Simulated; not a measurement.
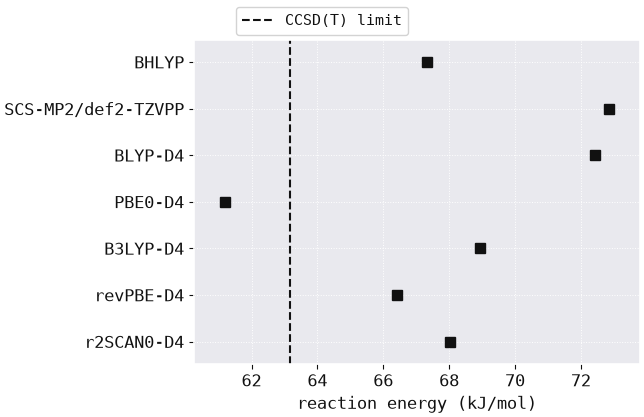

Electronic reaction energy of GaN₂H₄F ([NH2][Ga]([NH2])[F]) + H₂ ([H][H]) → GaN₂H₅ ([NH2][GaH][NH2]) + HF (F) (SMILES in brackets) at several levels (functionals in def2-TZVPP unless a basis is named), isolated molecules at PBE0-D4 triple-zeta geometries, minima by their frequencies, no zero-point or thermal terms. The line is frozen-core CCSD(T) at the basis limit (MP2 extrapolated from triple and quadruple zeta, plus CCSD(T) less MP2 in a smaller set). No dispersion term is added to BHLYP. The distance of SCS-MP2/def2-TZVPP to the limit includes basis error. The limit lies 4.4 kJ/mol from CCSD(T)/def2-TZVPP, so the line itself is uncertain by a part of that.

Which level comes closest to the line (CCSD(T) limit), and which misses most?

Closest PBE0-D4 (61.2 kJ/mol), against 63.2 kJ/mol; farthest SCS-MP2/def2-TZVPP (72.9 kJ/mol).

What do zero-point energy and temperature add?

Zero-point change 8.9 kJ/mol; at 298.15 K and 1 bar the CCSD(T) limit plus thermal terms gives an enthalpy of reaction of 71.1 and a free energy of 60.3 kJ/mol (harmonic PBE0-D4 modes, ideal gas).

Note: no scalar relativity up to krypton; outer-core shells are correlated without core-valence functions, which makes the correlated values less sure.
